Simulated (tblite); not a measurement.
**Run report: CH₃F₃GeO₂Si, geometry relaxation (part 1 of 2)**

System: CH₃F₃GeO₂Si.
Method: GFN2-xTB geometry optimisation, gas phase (tblite 0.8.0).

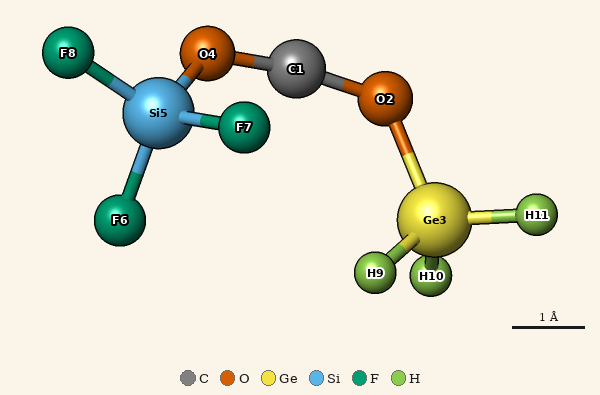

Figure 1. The input geometry (ball-and-stick view, seen at a tilt; atoms are numbered from 1 in the order of the input). Sticks mark near contacts. Bond lengths as drawn: C–O 1.38 to 1.39 Å, F–Si 1.67 to 1.70 Å, Ge–H 1.51 to 1.53 Å, Ge–O 1.86 Å and O–Si 1.75 Å.

**Input file**
```
{"job": {"kind": "relax", "xc": "GFN2-xTB", "basis": "xTB"}, "charge": 0, "multiplicity": 1}
C      1.547113     1.286810    -1.099826
O      1.620582     0.709678    -2.346964
Ge     0.381719    -0.487672    -3.042246
O      1.307895     1.654352     0.223012
Si     0.423128     0.753727     1.430555
F     -1.218842     0.909393     1.138841
F      0.853629    -0.883567     1.314940
F      0.762025     1.291000     2.970335
H     -0.513574    -1.005833    -1.948941
H     -0.495753     0.242016    -4.060949
H      1.075120    -1.639111    -3.728723
```

The first line tells a small driver script what to run in tblite; the rest is the geometry in Å.

Machine: 1 CPU thread, shared host.

Launched with:
```bash
OMP_NUM_THREADS=1 python <driver script> task.json out
```

**What the program printed**
```
step      E/eV     max force
  0    -808.09354    5.448
  1    -809.38396    4.598
  2    -810.83189    2.592
  3    -811.17590    2.364
  4    -811.29322    0.978
  5    -811.37057    0.744
  6    -811.41387    0.765
  7    -811.59471    0.888
  8    -811.64165    0.826
  9    -811.70744    0.526
 10    -811.73988    0.469
 11    -811.76622    0.330
 12    -811.78090    0.378
 13    -811.79737    0.437
 14    -811.81306    0.342
 15    -811.82286    0.212
 16    -811.82614    0.139
 17    -811.82842    0.138
 18    -811.83222    0.241
 19    -811.83731    0.284
 20    -811.84191    0.204
 21    -811.84474    0.113
 22    -811.84698    0.147
 23    -811.85092    0.237
 24    -811.85982    0.447
 25    -811.87620    0.609
 26    -811.89036    0.434
 27    -811.90232    0.327
 28    -811.91492    0.297
 29    -811.92609    0.388
 30    -811.94997    0.600
 31    -811.96818    0.552
 32    -811.97962    0.260
 33    -811.98365    0.196
 34    -811.98664    0.134
 35    -811.98870    0.118
 36    -811.99391    0.140
 37    -811.99871    0.182
 38    -812.00263    0.141
 39    -812.00438    0.117
 40    -812.00531    0.110
 41    -812.00605    0.104
 42    -812.00691    0.092
 43    -812.00817    0.117
 44    -812.00973    0.116
 45    -812.01091    0.076
 46    -812.01144    0.057
 47    -812.01166    0.056
 48    -812.01191    0.050
 49    -812.01231    0.055
 50    -812.01272    0.051
 51    -812.01294    0.024
 52    -812.01299    0.009
 53    -812.01300    0.008
```

**Trajectory as extended XYZ (Å, eV, eV/Å), 28 frames, from step=0 to step=53**
```
11
Properties=species:S:1:pos:R:3:forces:R:3 step=0 energy=-808.09354
C     1.5471    1.2868   -1.0998    3.6720   3.0350  -1.8380
O     1.6206    0.7097   -2.3470   -2.2760   0.4500   4.9290
Ge    0.3817   -0.4877   -3.0422   -0.6040  -0.6440  -0.5990
O     1.3079    1.6544    0.2230   -1.9840  -3.9840  -1.3650
Si    0.4231    0.7537    1.4306   -0.2220  -0.3700   0.1670
F    -1.2188    0.9094    1.1388    2.3960  -0.4340   0.5610
F     0.8536   -0.8836    1.3149   -0.8530   2.7760   0.2440
F     0.7620    1.2910    2.9703   -0.5620  -0.9280  -2.5110
H    -0.5136   -1.0058   -1.9489    0.0520   0.0350   0.0790
H    -0.4958    0.2420   -4.0609    0.3270  -0.0300   0.2800
H     1.0751   -1.6391   -3.7287    0.0530   0.0940   0.0530
11
Properties=species:S:1:pos:R:3:forces:R:3 step=2 energy=-810.83189
C     1.7094    1.4293   -1.1510    1.5700   1.7870   1.0300
O     1.5261    0.7197   -2.1675   -1.0410  -0.3190   0.6330
Ge    0.3523   -0.5162   -3.0566   -0.4260  -0.0970   0.6660
O     1.2192    1.4871    0.1747   -0.8120  -1.5700  -0.8220
Si    0.4230    0.7428    1.4126    0.6820   0.7180  -1.6420
F    -1.1296    0.8919    1.1630   -0.1420  -0.0890   0.2180
F     0.8194   -0.7785    1.3273   -0.0850  -0.4150   0.2580
F     0.7411    1.2561    2.8723    0.0000  -0.0380  -0.5400
H    -0.5149   -1.0077   -1.9472   -0.2560  -0.2500   0.0670
H    -0.4823    0.2423   -4.0504    0.2130   0.1940   0.0730
H     1.0793   -1.6360   -3.7270    0.2970   0.0800   0.0590
11
Properties=species:S:1:pos:R:3:forces:R:3 step=4 energy=-811.29322
C     1.7932    1.5096   -1.1368   -0.1860  -0.3060   0.3830
O     1.4685    0.7245   -2.0827   -0.1560   0.2210  -0.0190
Ge    0.3317   -0.5239   -3.0344    0.0280   0.2730   0.6570
O     1.1812    1.3977    0.1087    0.2490   0.0710  -0.9430
Si    0.4425    0.7604    1.3595    0.1190  -0.2050  -0.6940
F    -1.1158    0.8849    1.1766   -0.3510   0.0500   0.0560
F     0.8081   -0.7719    1.3410   -0.0070  -0.5020   0.2190
F     0.7368    1.2472    2.8270    0.1660   0.1990  -0.2530
H    -0.5262   -1.0186   -1.9415   -0.3790  -0.3260   0.2730
H    -0.4698    0.2511   -4.0445    0.2230   0.2530   0.1050
H     1.0928   -1.6302   -3.7228    0.2940   0.2720   0.2180
11
Properties=species:S:1:pos:R:3:forces:R:3 step=6 energy=-811.41387
C     1.8053    1.5103   -1.1224    0.2090  -0.0900  -0.3720
O     1.4468    0.7372   -2.0674   -0.0500  -0.1190  -0.7070
Ge    0.3292   -0.5099   -2.9937    0.0330   0.1830   0.3660
O     1.1818    1.3806    0.0525   -0.3440  -0.0150   0.6830
Si    0.4495    0.7523    1.3159   -0.2250  -0.4510  -0.1170
F    -1.1272    0.8859    1.1825    0.2260   0.0150  -0.0080
F     0.8048   -0.7961    1.3558   -0.0880   0.1030   0.0830
F     0.7446    1.2547    2.7945    0.1230   0.0640  -0.7460
H    -0.5505   -1.0398   -1.9245   -0.3080  -0.2710   0.1970
H    -0.4534    0.2673   -4.0355    0.2540   0.1660   0.2540
H     1.1121   -1.6116   -3.7078    0.1700   0.4160   0.3660
11
Properties=species:S:1:pos:R:3:forces:R:3 step=8 energy=-811.64165
C     1.8275    1.4717   -1.1448    0.0220   0.0470  -0.3370
O     1.4150    0.7610   -2.1215    0.3040   0.0790   0.0340
Ge    0.3251   -0.4623   -2.8720   -0.5210  -0.4860  -0.4190
O     1.1624    1.3681    0.0071   -0.0420  -0.1530   0.1980
Si    0.4303    0.6843    1.2322   -0.2080  -0.2190   0.2490
F    -1.1373    0.8901    1.1878    0.0160  -0.1470  -0.2200
F     0.7921   -0.8519    1.3920   -0.1250   0.1420  -0.2020
F     0.7797    1.2826    2.6492    0.2390   0.1390  -0.2030
H    -0.6333   -1.1124   -1.8682    0.1650   0.1260  -0.1520
H    -0.3897    0.3198   -3.9834    0.1610   0.0090   0.4850
H     1.1712   -1.5203   -3.6283   -0.0110   0.4640   0.5680
11
Properties=species:S:1:pos:R:3:forces:R:3 step=10 energy=-811.73988
C     1.8364    1.4575   -1.1717   -0.2410   0.1490   0.3410
O     1.4223    0.7758   -2.1506    0.1080  -0.1670   0.0350
Ge    0.2842   -0.4742   -2.8406   -0.1580  -0.1160  -0.0290
O     1.1523    1.3494   -0.0048    0.1940  -0.2400  -0.3370
Si    0.4087    0.6413    1.2035    0.2080   0.3880  -0.1600
F    -1.1459    0.8800    1.1726   -0.3060  -0.1940  -0.2160
F     0.7767   -0.8766    1.3944   -0.0920  -0.2820  -0.1770
F     0.8171    1.3088    2.5639    0.2230   0.1700   0.2030
H    -0.6626   -1.1390   -1.8512    0.1220   0.1370  -0.1140
H    -0.3478    0.3484   -3.9210   -0.1720   0.1150   0.1480
H     1.2015   -1.4406   -3.5444    0.1130   0.0410   0.3060
11
Properties=species:S:1:pos:R:3:forces:R:3 step=12 energy=-811.78090
C     1.8308    1.4619   -1.1744   -0.1100   0.0310  -0.0680
O     1.4320    0.7724   -2.1573    0.0080  -0.1540   0.0350
Ge    0.2568   -0.4863   -2.8301    0.2310   0.2550   0.1560
O     1.1552    1.3237   -0.0234    0.0360  -0.1260  -0.0040
Si    0.4061    0.6382    1.1892    0.0290   0.0740   0.0420
F    -1.1595    0.8619    1.1519    0.0620  -0.1990  -0.1570
F     0.7612   -0.8932    1.3825   -0.1710   0.0960  -0.1720
F     0.8467    1.3290    2.5331    0.0880   0.0430   0.0430
H    -0.6682   -1.1421   -1.8507   -0.0670   0.0200   0.0600
H    -0.3407    0.3684   -3.8834   -0.2980   0.1550  -0.0370
H     1.2226   -1.4031   -3.4874    0.1910  -0.1970   0.1020
11
Properties=species:S:1:pos:R:3:forces:R:3 step=14 energy=-811.81306
C     1.8160    1.4721   -1.1795    0.1280  -0.0170  -0.3090
O     1.4427    0.7546   -2.1557   -0.0390   0.0130  -0.0110
Ge    0.2560   -0.4786   -2.8207    0.2710   0.2070   0.0240
O     1.1625    1.2951   -0.0344   -0.0720   0.0780   0.1960
Si    0.4086    0.6491    1.1888   -0.1210  -0.2080   0.1770
F    -1.1649    0.8306    1.1218    0.2320  -0.1010  -0.0660
F     0.7359   -0.8950    1.3556   -0.1460   0.2030  -0.0750
F     0.8738    1.3458    2.5263   -0.0460  -0.0590  -0.1340
H    -0.6707   -1.1359   -1.8501   -0.1090  -0.0020   0.1230
H    -0.3662    0.3917   -3.8610   -0.1660   0.0240   0.0390
H     1.2492   -1.3986   -3.4411    0.0680  -0.1370   0.0340
11
Properties=species:S:1:pos:R:3:forces:R:3 step=16 energy=-811.82614
C     1.8128    1.4755   -1.1897    0.1010   0.0100  -0.0120
O     1.4461    0.7473   -2.1577   -0.0120   0.1000  -0.0180
Ge    0.2674   -0.4660   -2.8131    0.0250  -0.0370  -0.0220
O     1.1650    1.2870   -0.0347    0.0110   0.1380   0.0170
Si    0.4077    0.6486    1.1915    0.0220  -0.0530  -0.0430
F    -1.1611    0.8114    1.1045    0.0340  -0.0300  -0.0290
F     0.7179   -0.8932    1.3404   -0.0630  -0.0550   0.0050
F     0.8848    1.3519    2.5184   -0.0590  -0.0440  -0.0530
H    -0.6768   -1.1326   -1.8441    0.0130   0.0800   0.0310
H    -0.3859    0.4038   -3.8481   -0.0530  -0.0570   0.0990
H     1.2652   -1.4029   -3.4174   -0.0180  -0.0530   0.0250
11
Properties=species:S:1:pos:R:3:forces:R:3 step=18 energy=-811.83222
C     1.8216    1.4757   -1.1945    0.0030   0.0460   0.1860
O     1.4450    0.7554   -2.1619    0.0240   0.0670   0.0000
Ge    0.2745   -0.4632   -2.8089   -0.1080  -0.1060   0.0270
O     1.1666    1.2985   -0.0338    0.0910   0.0750  -0.1040
Si    0.4089    0.6413    1.1859    0.1010   0.0900  -0.2000
F    -1.1566    0.8032    1.0970   -0.1030  -0.0170  -0.0400
F     0.7065   -0.8991    1.3374   -0.0110  -0.1650  -0.0040
F     0.8828    1.3498    2.5078   -0.0210  -0.0120   0.0560
H    -0.6800   -1.1261   -1.8371    0.0810   0.1040  -0.0070
H    -0.3959    0.4032   -3.8346   -0.0320  -0.0550   0.0630
H     1.2697   -1.4081   -3.4072   -0.0260  -0.0270   0.0230
11
Properties=species:S:1:pos:R:3:forces:R:3 step=20 energy=-811.84191
C     1.8391    1.4818   -1.1967   -0.0830   0.0650   0.1630
O     1.4464    0.7741   -2.1669    0.0600  -0.0090   0.0230
Ge    0.2808   -0.4649   -2.8007   -0.1170  -0.0390   0.0990
O     1.1761    1.3225   -0.0365    0.1310  -0.0380  -0.0680
Si    0.4156    0.6317    1.1659    0.0380   0.0950  -0.1770
F    -1.1517    0.7823    1.0756   -0.1030   0.0060  -0.0590
F     0.6800   -0.9162    1.3267    0.0500  -0.0560  -0.0590
F     0.8788    1.3448    2.4899   -0.0100  -0.0440   0.0530
H    -0.6790   -1.1040   -1.8241    0.0810   0.0470   0.0480
H    -0.4210    0.3991   -3.8018    0.0030  -0.0450  -0.0340
H     1.2779   -1.4204   -3.3813   -0.0500   0.0190   0.0100
11
Properties=species:S:1:pos:R:3:forces:R:3 step=22 energy=-811.84698
C     1.8436    1.4897   -1.1934   -0.0070   0.0550  -0.0800
O     1.4513    0.7814   -2.1661    0.0360  -0.0320   0.0190
Ge    0.2787   -0.4674   -2.7939    0.0190   0.0670   0.0670
O     1.1876    1.3305   -0.0385    0.0670  -0.0380   0.0880
Si    0.4187    0.6311    1.1517   -0.0870  -0.0410   0.0180
F    -1.1526    0.7713    1.0604    0.0030   0.0240  -0.0680
F     0.6692   -0.9229    1.3156    0.0600   0.0860  -0.0900
F     0.8762    1.3388    2.4843   -0.0400  -0.0910  -0.0510
H    -0.6733   -1.0899   -1.8147    0.0010  -0.0260   0.1440
H    -0.4347    0.3943   -3.7878    0.0230  -0.0450  -0.0560
H     1.2783   -1.4261   -3.3674   -0.0750   0.0400   0.0070
11
Properties=species:S:1:pos:R:3:forces:R:3 step=24 energy=-811.85982
C     1.8502    1.5147   -1.1904    0.1480   0.0200  -0.4210
O     1.4672    0.7941   -2.1620   -0.0590  -0.0160   0.0240
Ge    0.2738   -0.4646   -2.7659    0.2010   0.1680  -0.0360
O     1.2258    1.3444   -0.0340   -0.0550   0.0090   0.2620
Si    0.4157    0.6276    1.1162   -0.1840  -0.2100   0.2860
F    -1.1593    0.7539    1.0184    0.1180   0.0540  -0.1030
F     0.6581   -0.9310    1.2799    0.0530   0.1680  -0.1330
F     0.8630    1.3116    2.4675   -0.0820  -0.1020  -0.1340
H    -0.6590   -1.0628   -1.7721   -0.1090  -0.1040   0.2640
H    -0.4583    0.3750   -3.7681    0.0580  -0.0390  -0.0240
H     1.2659   -1.4322   -3.3395   -0.0910   0.0510   0.0140
11
Properties=species:S:1:pos:R:3:forces:R:3 step=26 energy=-811.89036
C     1.8795    1.5867   -1.1999    0.1540  -0.1640  -0.3710
O     1.5056    0.8354   -2.1531   -0.2530   0.0640   0.0050
Ge    0.2701   -0.4437   -2.6750    0.2180   0.1570  -0.1080
O     1.3355    1.3879   -0.0109   -0.2980  -0.0400   0.2070
Si    0.4015    0.6054    1.0139    0.0150  -0.1580   0.3660
F    -1.1763    0.7085    0.8869    0.2730   0.1150  -0.2000
F     0.6300   -0.9569    1.1684    0.0500   0.1240  -0.2320
F     0.8184    1.2262    2.4043   -0.1400  -0.0310  -0.0560
H    -0.6278   -0.9924   -1.6235   -0.1070  -0.1060   0.2660
H    -0.5195    0.3169   -3.7077    0.1490  -0.0010   0.0880
H     1.2259   -1.4431   -3.2534   -0.0610   0.0410   0.0350
```

Cost: the GFN2-xTB geometry optimisation behind this (11 atoms in its input) took 2.7 s (wall time) on one thread of Arm Neoverse V1. The machine was shared with other jobs.
